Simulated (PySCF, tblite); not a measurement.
# Na₄AgCl₄+, an adsorbate on a surface model (NaCl cube): infrared bands, interaction energy, NMR shifts, spin-spin couplings and core binding energies, part 2 of 2

tblite 0.8.0 and PySCF 2.14.0. Atoms count from 0, parts from 1. The steps go on from the part before.

## Step 6: Nuclear shieldings: PBE0/def2-SVP+pcSseg-1

What the job is given:

```
{"job": {"kind": "nmr", "xc": "PBE0", "basis": {"default": "pcSseg-1", "Ag": "def2-SVP"}}, "charge": 1, "multiplicity": 1, "parts": [{"atoms": "0-7", "charge": 0, "multiplicity": 1}, {"atoms": "8-8", "charge": 1, "multiplicity": 1}]}
Na    -1.217019     0.928907    -2.577075
Cl     0.605272     2.101118     2.282777
Na    -1.354001     0.372173     1.620854
Cl    -2.243928    -0.439703    -0.648906
Na    -0.062766    -1.934189    -0.811514
Cl     1.156434     0.098298    -1.996588
Na     1.948253     0.855840     0.326499
Cl     0.859996    -1.416562     1.663788
Ag     1.389631     0.139831     3.617922
```

With the program's defaults for keys left out, this is: GIAO PBE0/pcSseg-1 Ag:def2-SVP NMR shielding, scalar relativity only through core potentials, gas phase.

Output:

```text
coarse grid: 57920 points
cycle   1  E = -2633.8238538497  dE = -1.005e+01  |g| = 2.086e+00  |ddm| = 5.944e+00
cycle   2  E = -2592.3389714619  dE =  4.148e+01  |g| = 6.995e+00  |ddm| = 1.310e+01
cycle   3  E = -2636.0329540599  dE = -4.369e+01  |g| = 5.229e-01  |ddm| = 1.142e+01
cycle   4  E = -2636.0609846592  dE = -2.803e-02  |g| = 4.872e-01  |ddm| = 1.140e+00
cycle   5  E = -2636.1129557520  dE = -5.197e-02  |g| = 3.703e-02  |ddm| = 4.940e-01
cycle   6  E = -2636.1131513049  dE = -1.956e-04  |g| = 1.828e-02  |ddm| = 3.870e-02
cycle   7  E = -2636.1132329404  dE = -8.164e-05  |g| = 4.981e-03  |ddm| = 1.945e-02
cycle   8  E = -2636.1132406239  dE = -7.684e-06  |g| = 2.206e-03  |ddm| = 7.534e-03
final grid: 106680 points
cycle   9  E = -2636.1132224439  dE = -5.763e-08  |g| = 2.609e-03  |ddm| = 5.894e-03
cycle  10  E = -2636.1132216946  dE =  7.493e-07  |g| = 3.187e-03  |ddm| = 5.983e-03
cycle  11  E = -2636.1132240393  dE = -2.345e-06  |g| = 1.667e-04  |ddm| = 3.269e-03
cycle  12  E = -2636.1132240452  dE = -5.947e-09  |g| = 1.279e-05  |ddm| = 1.758e-04
cycle  13  E = -2636.1132240452  dE = -3.547e-11  |g| = 3.893e-06  |ddm| = 1.915e-05
converged SCF energy = -2636.1132240452

GIAO shielding tensors (ppm)
atom      isotropic    diamagn.    paramagn.     s11        s22        s33       span
  0 Na     568.669     626.705     -58.037    543.875    576.066    586.065     42.190
  1 Cl    1067.180    1147.791     -80.611    973.292   1039.281   1188.968    215.676
  2 Na     560.418     626.803     -66.384    538.562    544.749    597.944     59.382
  3 Cl    1096.767    1148.535     -51.768   1066.588   1081.001   1142.712     76.124
  4 Na     562.842     626.791     -63.949    555.848    565.299    567.379     11.531
  5 Cl    1096.237    1148.506     -52.269   1065.656   1081.527   1141.529     75.873
  6 Na     560.401     626.798     -66.397    538.453    545.544    597.206     58.753
  7 Cl    1058.800    1148.036     -89.237    979.288   1045.479   1151.632    172.344
  8 Ag         nan         nan         nan        nan        nan        nan        nan

== part 1 alone, relaxed ==
coarse grid: 12992 points
cycle   1  E = -2489.2406058479  dE = -5.668e-02  |g| = 5.402e-01  |ddm| = 1.740e+00
cycle   2  E = -2489.2594539943  dE = -1.885e-02  |g| = 5.611e-01  |ddm| = 1.323e+00
cycle   3  E = -2489.3300418285  dE = -7.059e-02  |g| = 2.991e-02  |ddm| = 5.859e-01
cycle   4  E = -2489.3302455278  dE = -2.037e-04  |g| = 5.630e-03  |ddm| = 3.376e-02
cycle   5  E = -2489.3302528751  dE = -7.347e-06  |g| = 1.832e-03  |ddm| = 7.835e-03
final grid: 92240 points
cycle   6  E = -2489.3699666547  dE = -2.674e-05  |g| = 8.188e-03  |ddm| = 1.468e-02
cycle   7  E = -2489.3699685406  dE = -1.886e-06  |g| = 6.194e-03  |ddm| = 1.009e-02
cycle   8  E = -2489.3699738852  dE = -5.345e-06  |g| = 3.984e-04  |ddm| = 5.294e-03
cycle   9  E = -2489.3699739267  dE = -4.152e-08  |g| = 9.219e-05  |ddm| = 5.403e-04
cycle  10  E = -2489.3699739278  dE = -1.057e-09  |g| = 4.766e-06  |ddm| = 5.745e-05
cycle  11  E = -2489.3699739278  dE = -1.364e-11  |g| = 9.380e-07  |ddm| = 6.511e-06
converged SCF energy = -2489.3699739278

GIAO shielding tensors (ppm)
atom      isotropic    diamagn.    paramagn.     s11        s22        s33       span
  0 Na     548.872     627.147     -78.275    538.532    553.861    554.222     15.690
  1 Cl    1093.461    1148.387     -54.926   1072.273   1072.324   1135.785     63.512
  2 Na     548.896     627.147     -78.251    538.451    553.862    554.376     15.925
  3 Cl    1093.875    1148.387     -54.512   1072.647   1072.701   1136.276     63.629
  4 Na     548.994     627.140     -78.147    538.713    554.088    554.180     15.466
  5 Cl    1093.034    1148.390     -55.356   1071.907   1071.953   1135.243     63.337
  6 Na     548.964     627.140     -78.176    538.796    553.984    554.111     15.314
  7 Cl    1093.452    1148.386     -54.934   1072.253   1072.338   1135.764     63.511

== part 2 alone, relaxed ==
coarse grid: 8208 points
cycle   1  E = -146.2707598179  dE = -1.181e+01  |g| = 1.152e+00  |ddm| = 2.735e+00
cycle   2  E = -146.1625273460  dE =  1.082e-01  |g| = 1.606e+00  |ddm| = 2.460e+00
cycle   3  E = -146.6487226148  dE = -4.862e-01  |g| = 2.503e-02  |ddm| = 1.179e+00
cycle   4  E = -146.6487899018  dE = -6.729e-05  |g| = 6.375e-03  |ddm| = 2.277e-02
cycle   5  E = -146.6487976988  dE = -7.797e-06  |g| = 6.052e-05  |ddm| = 5.740e-03
final grid: 14440 points
cycle   6  E = -146.6487974075  dE = -1.033e-10  |g| = 5.733e-05  |ddm| = 1.087e-04
cycle   7  E = -146.6487974076  dE = -8.339e-11  |g| = 5.395e-05  |ddm| = 9.956e-05
cycle   8  E = -146.6487974082  dE = -6.540e-10  |g| = 2.208e-08  |ddm| = 4.835e-05
converged SCF energy = -146.6487974082

GIAO shielding tensors (ppm)
atom      isotropic    diamagn.    paramagn.     s11        s22        s33       span
  0 Ag         nan         nan         nan        nan        nan        nan        nan
```

Run time: 89 s. Hardware: 1 thread of Intel Xeon Platinum 8259CL at 2.50GHz, shared host; peak memory 0.97 GiB.

The references, computed at this level on geometries of the same kind, shield at (ppm): ³⁵Cl HCl 943. Their shielding less the atom's gives the shift. The references are single molecules in the gas phase. Each atom is listed at this fixed geometry, with no averaging over motion; a spectrum would average atoms that exchange fast.

```csv
atoms,σ (ppm),δ (ppm)
Na6,560,–
Na2,560,–
Na4,563,–
Na0,569,–
Cl7,1059,-116
Cl1,1067,-124
Cl5,1096,-153
Cl3,1097,-153
```

Atoms past Kr carry core potentials, so their printed shieldings have no meaning and are left out of the table.

The run also stored atomic charges by several schemes (e):

```csv
atoms,Mulliken,ESP fit
Na0,0.83,0.84
Cl1,-0.58,-0.62
Na2,0.76,0.75
Cl3,-0.74,-0.75
Na4,0.79,0.82
Cl5,-0.74,-0.75
Na6,0.77,0.76
Cl7,-0.63,-0.68
Ag8,0.56,0.63
```

ESP fit charges:

```csv
atom,value (e)
Na0,0.84
Cl1,-0.62
Na2,0.75
Cl3,-0.75
Na4,0.82
Cl5,-0.75
Na6,0.76
Cl7,-0.68
Ag8,0.63
```

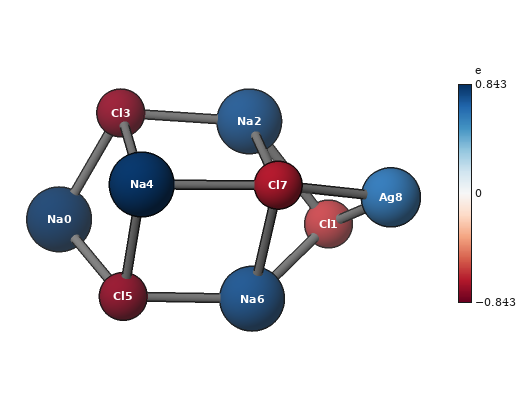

ESP fit charges, as colours on the atoms.

Mayer bond orders: Cl1–Na2 0.15, Na2–Cl3 0.17, Cl3–Na4 0.15, Na4–Cl5 0.15, Cl5–Na6 0.17, Na6–Cl7 0.12, Cl3–Na0 0.16, Cl7–Na4 0.09, Cl5–Na0 0.16, Na6–Cl1 0.15, Cl7–Na2 0.12, Cl1–Ag8 0.45, Cl7–Ag8 0.33.

With diffuse functions Mulliken charges and Mayer bond orders lose their meaning; the other schemes are steadier.

## Step 7: Indirect couplings: B3LYP/def2-TZVP+pcJ-1

What the job is given:

```
{"job": {"kind": "j", "xc": "B3LYP", "basis": "pcJ-1"}, "charge": 1, "multiplicity": 1, "parts": [{"atoms": "0-7", "charge": 0, "multiplicity": 1}, {"atoms": "8-8", "charge": 1, "multiplicity": 1}]}
Na    -1.217019     0.928907    -2.577075
Cl     0.605272     2.101118     2.282777
Na    -1.354001     0.372173     1.620854
Cl    -2.243928    -0.439703    -0.648906
Na    -0.062766    -1.934189    -0.811514
Cl     1.156434     0.098298    -1.996588
Na     1.948253     0.855840     0.326499
Cl     0.859996    -1.416562     1.663788
Ag     1.389631     0.139831     3.617922
```

Level: B3LYP/pcJ-1 Ag:def2-TZVP indirect spin-spin coupling, non-relativistic, gas phase.

Output:

```text
coarse grid: 57920 points
cycle   1  E = -2615.8201855433  dE = -4.672e+01  |g| = 3.643e+00  |ddm| = 7.107e+00
cycle   2  E = -2569.9164110414  dE =  4.590e+01  |g| = 8.230e+00  |ddm| = 1.410e+01
cycle   3  E = -2617.0753658672  dE = -4.716e+01  |g| = 1.755e+00  |ddm| = 1.344e+01
cycle   4  E = -2616.9411864365  dE =  1.342e-01  |g| = 1.853e+00  |ddm| = 5.937e+00
cycle   5  E = -2618.9463597710  dE = -2.005e+00  |g| = 2.808e-01  |ddm| = 3.069e+00
cycle   6  E = -2618.9548640163  dE = -8.504e-03  |g| = 2.340e-01  |ddm| = 6.253e-01
cycle   7  E = -2618.9686633945  dE = -1.380e-02  |g| = 5.255e-02  |ddm| = 3.000e-01
cycle   8  E = -2618.9691875835  dE = -5.242e-04  |g| = 1.332e-02  |ddm| = 5.501e-02
cycle   9  E = -2618.9692266074  dE = -3.902e-05  |g| = 4.102e-03  |ddm| = 1.288e-02
cycle  10  E = -2618.9692317211  dE = -5.114e-06  |g| = 1.561e-03  |ddm| = 5.111e-03
final grid: 106680 points
cycle  11  E = -2618.9691626424  dE = -5.559e-07  |g| = 1.724e-03  |ddm| = 4.670e-03
cycle  12  E = -2618.9691624220  dE =  2.203e-07  |g| = 2.205e-03  |ddm| = 3.563e-03
cycle  13  E = -2618.9691633099  dE = -8.879e-07  |g| = 3.010e-04  |ddm| = 1.768e-03
cycle  14  E = -2618.9691633251  dE = -1.515e-08  |g| = 4.234e-05  |ddm| = 2.215e-04
cycle  15  E = -2618.9691633254  dE = -3.301e-10  |g| = 1.029e-05  |ddm| = 4.486e-05
converged SCF energy = -2618.9691633254
```

It took 31 s on 1 thread of Intel Xeon Platinum 8259CL at 2.50GHz, shared host; peak memory 0.84 GiB.

Why it failed: The molecule has no pair of nuclei on the program's list of magnetic isotopes, so there is nothing to couple.

## Step 8: Core-electron binding energies: SCAN, X2C

The job, as its differences from that of step 7:

```diff
@@ -1,2 +1,2 @@
-{"job": {"kind": "j", "xc": "B3LYP", "basis": "pcJ-1"}, "charge": 1, "multiplicity": 1, "parts": [{"atoms": "0-7", "charge": 0, "multiplicity": 1}, {"atoms": "8-8", "charge": 1, "multiplicity": 1}]}
+{"job": {"kind": "xps", "holes": 3}, "charge": 1, "multiplicity": 1, "parts": [{"atoms": "0-7", "charge": 0, "multiplicity": 1}, {"atoms": "8-8", "charge": 1, "multiplicity": 1}]}
 Na    -1.217019     0.928907    -2.577075
```

Level: delta-SCF UKS SCAN, pcX-2 on the ionised atom, pcseg-1 elsewhere, spin-free X2C.

Output:

```text
ground state, core basis on atom 1 (Cl), 207 functions
  cycle   1  E = -7811.63112246  |g| = 7.62e-01
  cycle   2  E = -7811.38154045  |g| = 1.34e+00
  cycle   3  E = -7811.77347384  |g| = 1.43e-01
  cycle   4  E = -7811.77841954  |g| = 6.07e-02
  cycle   5  E = -7811.77926296  |g| = 1.39e-02
  cycle   6  E = -7811.77930250  |g| = 5.59e-03
  cycle   7  E = -7811.77930771  |g| = 1.51e-03
  cycle   8  E = -7811.77931106  |g| = 3.12e-04
  E(ground) = -7811.83916345 Eh
hole in Cl 2p of atom 1
  cycle   1  E = -7803.62672729  |g| = 1.71e+00
  cycle   2  E = -7803.75917622  |g| = 1.19e+00
  cycle   3  E = -7804.08711932  |g| = 1.91e-01
  cycle   4  E = -7804.09602874  |g| = 1.30e-01
  cycle   5  E = -7804.10456711  |g| = 2.05e-02
  cycle   6  E = -7804.10474393  |g| = 1.17e-02
  cycle   7  E = -7804.10481109  |g| = 4.44e-03
  cycle   8  E = -7804.10481507  |g| = 7.83e-04
  cycle   9  E = -7804.10481411  |g| = 1.63e-04
  E(ion) = -7804.17395656 Eh   <S^2> = 0.7520   hole on atom = 1.001   binding energy = 208.581 eV
  2p3/2 = 208.021 eV   2p1/2 = 209.675 eV
ground state, core basis on atom 2 (Na), 200 functions
  cycle   1  E = -7811.59749075  |g| = 1.48e-01
  cycle   2  E = -7811.59752135  |g| = 3.25e-02
  cycle   3  E = -7811.59754482  |g| = 2.75e-02
  cycle   4  E = -7811.59766343  |g| = 5.90e-03
  cycle   5  E = -7811.59767018  |g| = 5.36e-04
  cycle   6  E = -7811.59767238  |g| = 1.03e-04
  E(ground) = -7811.68086850 Eh
hole in Na 1s of atom 2
  cycle   1  E = -7770.89277568  |g| = 3.29e+00
  cycle   2  E = -7771.33987011  |g| = 1.80e+00
  cycle   3  E = -7771.76695194  |g| = 3.16e-01
  cycle   4  E = -7771.78685320  |g| = 2.19e-01
  cycle   5  E = -7771.81869595  |g| = 2.55e-02
  cycle   6  E = -7771.81883087  |g| = 2.30e-02
  cycle   7  E = -7771.81910217  |g| = 3.98e-03
  cycle   8  E = -7771.81911530  |g| = 1.62e-03
  cycle   9  E = -7771.81911452  |g| = 5.91e-04
  cycle  10  E = -7771.81911623  |g| = 1.68e-04
  E(ion) = -7771.90923644 Eh   <S^2> = 0.7534   hole on atom = 1.000   binding energy = 1082.241 eV
ground state, core basis on atom 7 (Cl), 207 functions
  cycle   1  E = -7811.77879237  |g| = 4.87e-01
  cycle   2  E = -7811.77895760  |g| = 5.07e-02
  cycle   3  E = -7811.77888079  |g| = 4.16e-02
  cycle   4  E = -7811.77908156  |g| = 1.12e-02
  cycle   5  E = -7811.77910677  |g| = 1.85e-03
  cycle   6  E = -7811.77910727  |g| = 2.93e-04
  E(ground) = -7811.83850772 Eh
hole in Cl 2p of atom 7
  cycle   1  E = -7803.62094286  |g| = 1.71e+00
  cycle   2  E = -7803.72947863  |g| = 1.20e+00
  cycle   3  E = -7804.07316348  |g| = 2.16e-01
  cycle   4  E = -7804.08622121  |g| = 1.41e-01
  cycle   5  E = -7804.09829460  |g| = 3.31e-02
  cycle   6  E = -7804.09881050  |g| = 2.30e-02
  cycle   7  E = -7804.09900184  |g| = 4.05e-03
  cycle   8  E = -7804.09900724  |g| = 1.05e-03
  cycle   9  E = -7804.09900959  |g| = 1.80e-04
  E(ion) = -7804.16750012 Eh   <S^2> = 0.7519   hole on atom = 1.001   binding energy = 208.739 eV
  2p3/2 = 208.175 eV   2p1/2 = 209.829 eV

== part 1 alone, relaxed ==
ground state, core basis on atom 1 (Cl), 154 functions
  cycle   1  E = -2496.47912421  |g| = 5.94e-01
  cycle   2  E = -2496.44982804  |g| = 7.46e-01
  cycle   3  E = -2496.59249563  |g| = 5.38e-02
  cycle   4  E = -2496.59286142  |g| = 2.18e-02
  cycle   5  E = -2496.59295693  |g| = 6.73e-03
  cycle   6  E = -2496.59297048  |g| = 1.15e-03
  cycle   7  E = -2496.59296721  |g| = 3.09e-04
  E(ground) = -2496.57662929 Eh
hole in Cl 2p of atom 1
  cycle   1  E = -2488.59329852  |g| = 1.71e+00
  cycle   2  E = -2488.80213828  |g| = 1.11e+00
  cycle   3  E = -2489.05360572  |g| = 8.79e-02
  cycle   4  E = -2489.05493320  |g| = 4.86e-02
  cycle   5  E = -2489.05631097  |g| = 1.60e-02
  cycle   6  E = -2489.05647506  |g| = 2.28e-03
  cycle   7  E = -2489.05647805  |g| = 4.44e-04
  E(ion) = -2489.04976196 Eh   <S^2> = 0.7517   hole on atom = 1.001   binding energy = 204.816 eV
  2p3/2 = 204.268 eV   2p1/2 = 205.922 eV
ground state, core basis on atom 2 (Na), 147 functions
  cycle   1  E = -2496.41168108  |g| = 1.48e-01
  cycle   2  E = -2496.41172590  |g| = 2.84e-02
  cycle   3  E = -2496.41176486  |g| = 2.27e-02
  cycle   4  E = -2496.41183400  |g| = 8.04e-04
  cycle   5  E = -2496.41183605  |g| = 1.03e-04
  E(ground) = -2496.42018879 Eh
hole in Na 1s of atom 2
  cycle   1  E = -2455.84473178  |g| = 3.29e+00
  cycle   2  E = -2456.29424141  |g| = 1.81e+00
  cycle   3  E = -2456.72406120  |g| = 3.06e-01
  cycle   4  E = -2456.74632689  |g| = 1.97e-01
  cycle   5  E = -2456.77288607  |g| = 1.45e-02
  cycle   6  E = -2456.77297886  |g| = 6.68e-03
  cycle   7  E = -2456.77300348  |g| = 1.98e-03
  cycle   8  E = -2456.77300673  |g| = 6.69e-04
  cycle   9  E = -2456.77300904  |g| = 1.81e-04
  E(ion) = -2456.78794058 Eh   <S^2> = 0.7535   hole on atom = 1.000   binding energy = 1078.448 eV
ground state, core basis on atom 7 (Cl), 154 functions
  cycle   1  E = -2496.59288812  |g| = 4.87e-01
  cycle   2  E = -2496.59307004  |g| = 4.89e-02
  cycle   3  E = -2496.59305369  |g| = 3.53e-02
  cycle   4  E = -2496.59318069  |g| = 8.30e-03
  cycle   5  E = -2496.59319362  |g| = 1.08e-03
  cycle   6  E = -2496.59318802  |g| = 1.40e-04
  E(ground) = -2496.57665059 Eh
hole in Cl 2p of atom 7
  cycle   1  E = -2488.59320217  |g| = 1.71e+00
  cycle   2  E = -2488.80332991  |g| = 1.11e+00
  cycle   3  E = -2489.05419229  |g| = 8.81e-02
  cycle   4  E = -2489.05557925  |g| = 4.89e-02
  cycle   5  E = -2489.05698557  |g| = 1.58e-02
  cycle   6  E = -2489.05714525  |g| = 2.29e-03
  cycle   7  E = -2489.05714674  |g| = 4.67e-04
  E(ion) = -2489.05008518 Eh   <S^2> = 0.7516   hole on atom = 1.001   binding energy = 204.808 eV
  2p3/2 = 204.259 eV   2p1/2 = 205.913 eV
```

Run time: 90 s. Hardware: 1 thread of Intel Xeon Platinum 8259CL at 2.50GHz, shared host; peak memory 0.56 GiB.

Atoms past Kr, which the light-atom basis doesn't hold, take an all-electron relativistic set.

The holes in one table. −ε is the ground-state orbital energy:

```csv
hole,stands for,ΔSCF (eV; 2p as the shell's mean),−ε (eV),⟨S²⟩
Cl2p on Cl1,Cl1,208.57,195.9,0.752
Na1s on Na2,Na2,1082.24,1046.3,0.753
Cl2p on Cl7,Cl7,208.73,196.0,0.752
```

With the spin-orbit splitting: Cl1 2p3/2 208.02, 2p1/2 209.67 eV; Cl7 2p3/2 208.18, 2p1/2 209.83 eV. The table gives each 2p level as the mean over the whole 2p shell (two parts 2p3/2, one part 2p1/2), which differs a little from the single hole in the log.

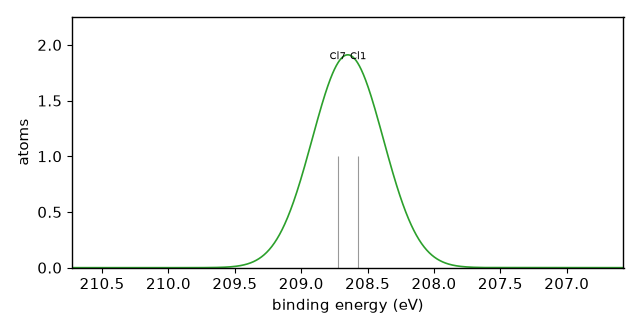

The Cl2p photoelectron lines, weighted by the number of atoms. Only 2 of the 4 Cl atoms are covered by sound results. Lines are broadened to a width of 0.60 eV (Gaussian).

## Step 9: What came out

What follows sums up all 2 parts.

```
                                                     quantity                                                         value
                                    binding energy (GFN2-xTB)  -93.40 kcal/mol (rough: tight binding is poor for bare ions)
                    strongest single infrared mode (GFN2-xTB)                                                      160 cm⁻¹
                         rotational constants (main isotopes)                                          0.69, 0.24, 0.23 GHz
     interaction energy, counterpoise (PBE0-D3(BJ)/def2-SVPD)                                               -85.37 kcal/mol
                                          superposition error                                                 1.16 kcal/mol
                            binding energy (with deformation)                                               -60.14 kcal/mol
              ΔG of binding, 298 K, 1 atm (xTB thermal terms)                                                -53.4 kcal/mol
             ³⁵Cl shifts against HCl (PBE0/def2-SVP+pcSseg-1)                                    -116, -124, -153, -153 ppm
                    shieldings of Na (PBE0/def2-SVP+pcSseg-1)                Na6 560.4, Na2 560.4, Na4 562.8, Na0 568.7 ppm
Cl2p binding energies, SCAN/pcX-2 (standing for 2 of 4 atoms)                                     Cl7 208.73, Cl1 208.57 eV
Na1s binding energies, SCAN/pcX-2 (standing for 1 of 4 atoms)                                                Na2 1082.24 eV
                                                         runs             7, of which 1 failed and 0 ended on unsound input
```

In words: Bonds broke on relaxing, so the results belong to the rearranged structure. On relaxing, metal atoms bound new neighbours (Cl1–Ag8). At its xTB geometry the search ends with the contact Cl1···Ag8 (bond, 2.48 Å); 4 starts can't prove it the lowest minimum. Further contacts there: Cl7···Ag8 (bond, 2.52 Å). A later relaxation moves these distances. No mode is imaginary at GFN2-xTB; the softest lies at 17 cm⁻¹. Over 11 steps the energy fell by 0.442 eV; of the close pairs, Na4–Cl7 changed most, 2.510 to 2.692 Å. The parts are deformed by 25.23 kcal/mol, far from their own shapes, so the interaction energy overstates the binding by that much, and the relaxed parts may be other isomers. With harmonic xTB thermal terms the free energy of binding in the gas phase is about -53.4 kcal/mol; soft modes make that rough. Tight binding gave -93.40 kcal/mol, far from this level. The Cl2p levels kept as sound span 0.15 eV, from Cl1 up to Cl7. Only 2 of the 4 Cl atoms are covered by sound results. Outside the core-level steps, atoms from Rb on carry core potentials, lighter ones are non-relativistic, and spin-orbit coupling is left out. The coupling basis is poorly contracted for these elements, so couplings from it are rough. Spin-orbit coupling is left out, which matters for shieldings and couplings at and beside the heavy atoms.
